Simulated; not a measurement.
Atomic calculation for Rn³⁺

- system: Rn³⁺ (Z = 86, 83 electrons) in the configuration [Xe] 4f14 5d10 6s2 6p3 (high spin).
- method: non-relativistic Kohn-Sham, exchange-only B88, spin-polarised, spherical densities, point nucleus (the in-house radial solver)

**Input file**
```
Z 86
configuration [Hg] 6p3
relativity non-relativistic
functional b88,
spin polarised
nucleus point
```

Energies in input and log are in hartree, lengths in bohr.

Hardware: 1 CPU thread, shared host.

**Output**
```
1s      1   1.0000       -3208.16474043
2s      1   1.0000        -547.97546016
2p      1   3.0000        -528.80175559
3s      1   1.0000        -134.51101693
3p      1   3.0000        -125.27915752
3d      1   5.0000        -108.03206917
4s      1   1.0000         -32.34286933
4p      1   3.0000         -28.20396791
4d      1   5.0000         -20.52638798
4f      1   7.0000         -10.01280339
5s      1   1.0000          -6.96126818
5p      1   3.0000          -5.47683054
5d      1   5.0000          -2.97506882
6s      1   1.0000          -1.63563097
6p      1   3.0000          -1.25696318
1s      2   1.0000       -3208.16196783
2s      2   1.0000        -547.97441277
2p      2   3.0000        -528.79966756
3s      2   1.0000        -134.50944855
3p      2   3.0000        -125.27718121
3d      2   5.0000        -108.03022527
4s      2   1.0000         -32.33969394
4p      2   3.0000         -28.20054953
4d      2   5.0000         -20.52279403
4f      2   7.0000         -10.00902657
5s      2   1.0000          -6.95194188
5p      2   3.0000          -5.46654066
5d      2   5.0000          -2.95669485
6s      2   1.0000          -1.52895280
6p      2   0.0000          -1.14463413
Etot -21864.747412423607
Ekin 21864.74740993073
Encl -51879.26321103432
Eh 8536.377488257524
Exc -386.609099577541
err 1.2111108825635348e-09
it 15
```

**Orbitals**

| orbital | occupation | energy (eV) | ⟨r⟩ (bohr) | outer maximum (bohr) |
| --- | --- | --- | --- | --- |
| 1s up | 1 | −87298.6 | 0.01759 | 0.0117 |
| 1s down | 1 | −87298.5 | 0.01759 | 0.0117 |
| 2s up | 1 | −14911.2 | 0.07383 | 0.0633 |
| 2s down | 1 | −14911.1 | 0.07383 | 0.0633 |
| 2p up | 3 | −14389.4 | 0.06231 | 0.0490 |
| 2p down | 3 | −14389.4 | 0.06231 | 0.0490 |
| 3s up | 1 | −3660.2 | 0.1849 | 0.172 |
| 3s down | 1 | −3660.2 | 0.1849 | 0.172 |
| 3p up | 3 | −3409.0 | 0.1757 | 0.161 |
| 3p down | 3 | −3409.0 | 0.1757 | 0.161 |
| 3d up | 5 | −2939.7 | 0.1527 | 0.126 |
| 3d down | 5 | −2939.7 | 0.1527 | 0.126 |
| 4s up | 1 | −880.094 | 0.4003 | 0.379 |
| 4s down | 1 | −880.008 | 0.4002 | 0.379 |
| 4p up | 3 | −767.469 | 0.4014 | 0.376 |
| 4p down | 3 | −767.376 | 0.4014 | 0.376 |
| 4d up | 5 | −558.551 | 0.4018 | 0.366 |
| 4d down | 5 | −558.454 | 0.4017 | 0.366 |
| 4f up | 7 | −272.462 | 0.3993 | 0.317 |
| 4f down | 7 | −272.359 | 0.3993 | 0.317 |
| 5s up | 1 | −189.426 | 0.8593 | 0.804 |
| 5s down | 1 | −189.172 | 0.8589 | 0.804 |
| 5p up | 3 | −149.032 | 0.9087 | 0.837 |
| 5p down | 3 | −148.752 | 0.9074 | 0.837 |
| 5d up | 5 | −80.956 | 1.061 | 0.930 |
| 5d down | 5 | −80.456 | 1.054 | 0.930 |
| 6s up | 1 | −44.508 | 1.984 | 1.82 |
| 6s down | 1 | −41.605 | 1.970 | 1.79 |
| 6p up | 3 | −34.204 | 2.227 | 2.02 |
| 6p down | 0 | −31.147 | 2.239 | 2.00 |

**Slater integrals of the outer shells (hartree)**

```tsv
integral	value
F0(6p,6p)	0.4039
F2(6p,6p)	0.2238
F0(6p,6s)	0.4258
G1(6p,6s)	0.2923
F0(6p,5d)	0.4927
F2(6p,5d)	0.1577
G1(6p,5d)	0.0471
G3(6p,5d)	0.0449
F0(6p,5p)	0.5020
F2(6p,5p)	0.1356
G0(6p,5p)	0.0235
G2(6p,5p)	0.0324
F0(6s,6s)	0.4533
F0(6s,5d)	0.5433
```

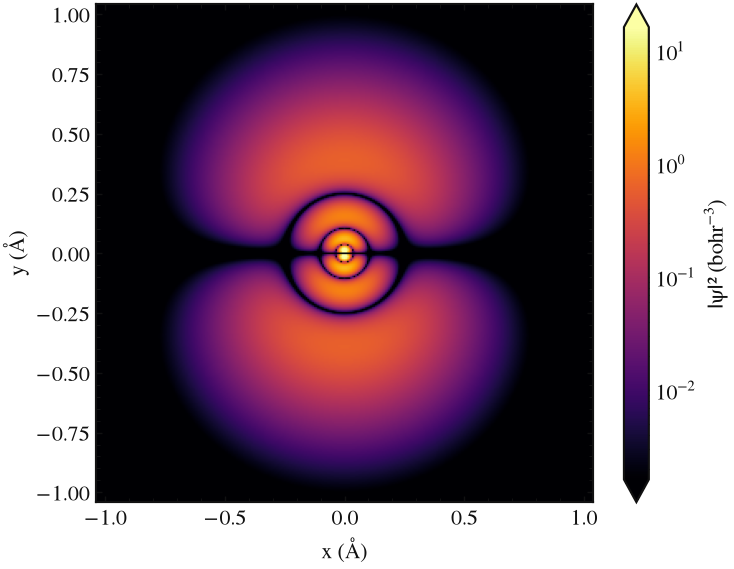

The 5p(y) orbital of down spin. In the xy plane through the nucleus, the colour gives |ψ|² on a logarithmic scale. (1 bohr = 0.529 Å.) The radial function comes from the spherical calculation and is multiplied by a real spherical harmonic; the overall sign is chosen so that the largest lobe of P(r) is positive. It has the nodal plane xz and 3 radial nodes, at r = 0.0710, 0.199 and 0.473 bohr. The outermost maximum of P² lies at 0.837 bohr, ⟨r⟩ = 0.907 bohr, 90 % of the charge lies within 1.30 bohr, and the eigenvalue is −148.8 eV, with 3 electrons in the shell for this spin.

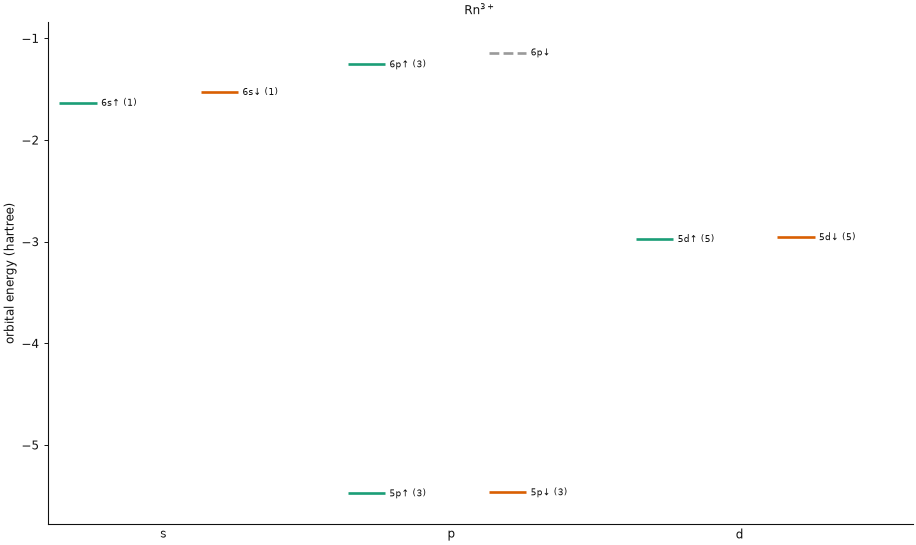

The outer levels are drawn by angular momentum (occupations in brackets, up spins at the left of each column and down spins at the right, empty levels dashed). The highest occupied level is 6p up at −1.26 hartree. The highest 5 occupied levels, from the top down, are 6p up (−1.26 hartree), 6s down (−1.53 hartree), 6s up (−1.64 hartree), 5d down (−2.96 hartree), 5d up (−2.98 hartree). The lowest empty level drawn is 6p down at −1.14 hartree. The largest exchange splitting (down less up) among the shells drawn in both spins is that of 6p, 0.112 hartree.

**Results in brief**

- outcome: converged
- total energy: −21864.7474 hartree
- kinetic energy: 21864.7474 hartree
- electron–nucleus energy: −51879.2632 hartree
- Hartree energy: 8536.3775 hartree
- exchange–correlation energy: −386.609100 hartree
- radius at density 0.001 e/bohr³: 3.88 bohr
- SCF iterations: 15

**Notes**

Relativity is left out, which matters for an atom this heavy.

Timing: the run behind this took 0.28 s on one thread (processor not recorded).
